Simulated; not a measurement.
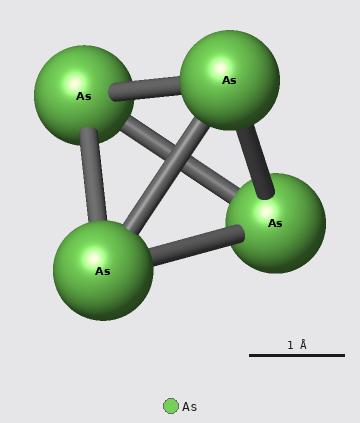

**Figure 1.** The structure as given in the input (ball-and-stick view, seen at a tilt). Bond lengths as drawn: As–As 2.42 Å.

Run report: As4 (charge +1), single-point calculation

The run: single-point calculation of As4, charge +1, multiplicity 2. Method and program: wB97M-V/cc-pVDZ, UKS.

The geometry is that of the parent species in another charge or spin state. The geometry comes from this level: PBE0-D4/def2-TZVP.

**The input**
```yaml
crystal:
  periodic: [false, false, false]
  atoms:
    - {symbol: As, position_ang: [0.408230, -1.037610, 0.980150]}
    - {symbol: As, position_ang: [-0.244980, 1.281220, 0.708840]}
    - {symbol: As, position_ang: [-1.243230, -0.430680, -0.687660]}
    - {symbol: As, position_ang: [1.079970, 0.187070, -1.001320]}
basis:
  gaussian: {orbitals: cc-pVDZ}
magnetization: {spin_polarized: true, initial_magnetization: 1}
output: {orbitals: {seedname: orbitals}}
total_charge: 1
accuracy: high
hamiltonian: {xc: {name: wB97M-V}}
```

Launch command:
```bash
dft run molecule.yaml --threads 1 --pin off --max-ram 3480MiB --events-out events.jsonl --progress --plain --runs-dir runs
```

**What the program printed**
```
Functional definition: wB97M-V
  name "wB97M-V"
  parameter omega = 0.3/bohr
  parameter cx = 0.15
  parameter cx01 = 1.007
  parameter cx10 = 0.259
  parameter css00 = 0.443
  parameter css04 = -1.437
  parameter css10 = -4.535
  parameter css20 = -3.390
  parameter css43 = 4.278
  parameter cos00 = 1.000
  parameter cos10 = 1.358
  parameter cos20 = 2.924
  parameter cos21 = -8.812
  parameter cos60 = -1.390
  parameter cos61 = 9.142
  parameter b = 6.0
  parameter c = 0.01
  gx(w, u) = 1 - cx + cx01*u + cx10*w
  gss(w, u) = css00 + css04*u^4 + css10*w + css20*w^2 + css43*w^4*u^3
  gos(w, u) = cos00 + cos10*w + (cos20 + cos21*u)*w^2 + (cos60 + cos61*u)*w^6
  exchange = spin_sum(e_x_unif_sr(omega)*gx(b97_w, b97_u_x)) + cx*exact_x_sr(omega) + exact_x_lr(omega)
  correlation = spin_sum(e_c_pw_mod_same_spin*gss(b97_w, b97_u_same))
      + integral(e_c_pw_mod_opposite_spin*gos(b97_w_opposite, b97_u_opposite)) + vv10(b, c)
2311 factors; integrals over basis functions are off by at most 4.5e-9 eV
366 factors; integrals over basis functions are off by at most 1.7e-9 eV
Error: with its mean field the run needs 3.81 GiB of memory, and 3.39 GiB are given
```

**Outcome**

- outcome: refused by the program
- hardware: 1 thread of Intel Xeon (Emerald Rapids), 32 GiB of memory available, shared host

The program refused the input: “with its mean field the run needs 3.81 GiB of memory, and 3.39 GiB are given”

The run behind this (4 atoms in its input) lasted 5.7 s of wall time on one thread of Intel Xeon Platinum 8559C (Emerald Rapids). The machine was shared, and the program was a development build.
